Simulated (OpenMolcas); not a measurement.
# CH6FNSi (SMILES CN[SiH2]F): UB3LYP/ANO-RCC-VDZP (DKH2, RICD fitting, scramble 0.25)

Wanted: an energy scan of CH6FNSi. 

The calculation is run with OpenMolcas 26.06.

3 further runs of the same task are left out: 1 that didn't finish, 2 set aside as unsound or not needed. Runs told in other sessions of the task aren't counted.

**1. The system as given**

CH6FNSi has 10 atoms, charge 0, and is taken as a singlet. As SMILES, `CN[SiH2]F`. Geometry: relaxed at PBE0-D4/def2-TZVP. This is one conformer, not always the lowest.

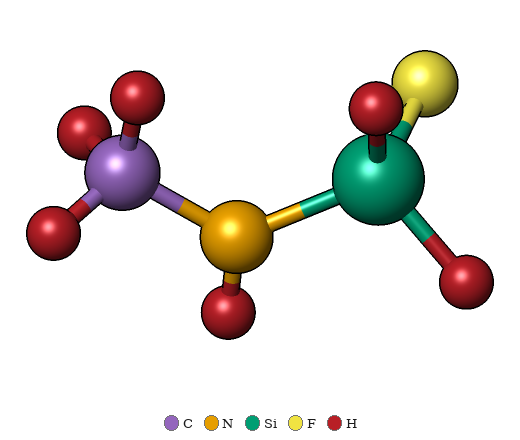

The structure, seen from a chosen angle (carbon purple, nitrogen amber, silicon teal, fluorine yellow, hydrogen red).

**2. An energy scan at UB3LYP/ANO-RCC-VDZP (DKH2, RICD fitting, scramble 0.25)**

Input file point1.xyz:

```xyz
10
R = 5.079
C     -3.919808     2.181203    -1.244901
N     -3.579208     1.245603    -0.192801
Si     1.025800    -0.740400     0.610900
F      1.444900    -1.904300    -0.413400
H     -4.380508     1.697603    -2.113501
H     -4.602008     2.954303    -0.880001
H     -3.014208     2.684603    -1.591101
H     -4.377308     0.805603     0.236699
H      1.028500    -1.356200     1.956800
H      2.036700     0.324700     0.419600
```

Input file mol.input:

```
&GATEWAY
  Coord=point1.xyz
  Basis=ANO-RCC-VDZP
  Group=NoSym
  RICD

&SEWARD

&SCF
  UHF
  KSDFT=B3LYP
  Scramble=0.25
  PrOrbitals=0
>>> ForEach K in (1, 2, 3, 4, 5, 6, 7, 8, 9)

&GATEWAY
  Coord=$CurrDir/point$K.xyz
  Basis=ANO-RCC-VDZP
  Group=NoSym
  RICD

&SEWARD

&SCF
  UHF
  KSDFT=B3LYP
  PrOrbitals=0
  FileOrb=$Project.UhfOrb
>>> EndDo
```

Launch:

```bash
export MOLCAS_MEM=1860
pymolcas mol.input > mol.log
```

Output:

```text
--- Start Module: gateway ---
[...]
--- Stop Module: gateway /rc=_RC_ALL_IS_WELL_ ---
[...]
      Basis functions           90
[...]
       Convergence after  53 Iterations
[...]
::    Total KS-DFT energy                            -486.5725617023
[...]
--- Start Module: seward ---
[...]
--- Stop Module: seward /rc=_RC_ALL_IS_WELL_ ---
[...]
--- Start Module: scf ---
[...]
       Convergence after  10 Iterations
[...]
::    Total KS-DFT energy                            -486.7075937708
[...]
      Total spin, S                                    -0.0000000000
[...]
      Total electronic charge=   42.000000
      Total            charge=   -0.000000
[...]
      Dipole Moment (debye):
      Origin of the operator (angstrom)=    0.5364   -0.6056    0.0823
                   X= -2.3627E+00               Y=  1.6593E+00               Z=  2.6609E-01           Total=  2.8994E+00
      Quadrupole Moment (debye*angstrom):
[...]
--- Stop Module: scf /rc=_RC_ALL_IS_WELL_ ---
[...]
```

Wall time 5.1 min (1 thread of Intel Xeon Platinum 8259CL at 2.50GHz (Skylake/Cascade Lake), shared host); peak memory 0.09 GiB.

The scan, from its lowest point:

```csv
Si3–N2 (Å),energy (kJ/mol)
5.079,423.7
4.063,422.5
3.386,422.3
2.878,409.8
2.455,284.5
2.116,130.3
1.862,26.2
1.693,0.0
1.524,69.2
```

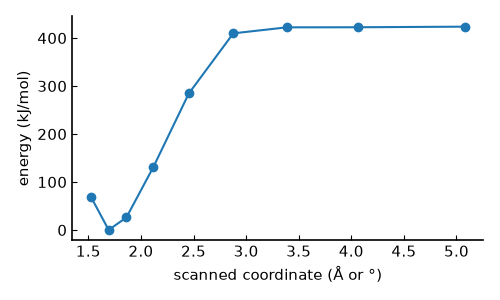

Energy along the scan.

**3. Results**

At UB3LYP/ANO-RCC-VDZP (DKH2, RICD fitting, scramble 0.25):

| quantity | value |
| --- | --- |
| lowest energy of the scan | -486.73394 Eh |
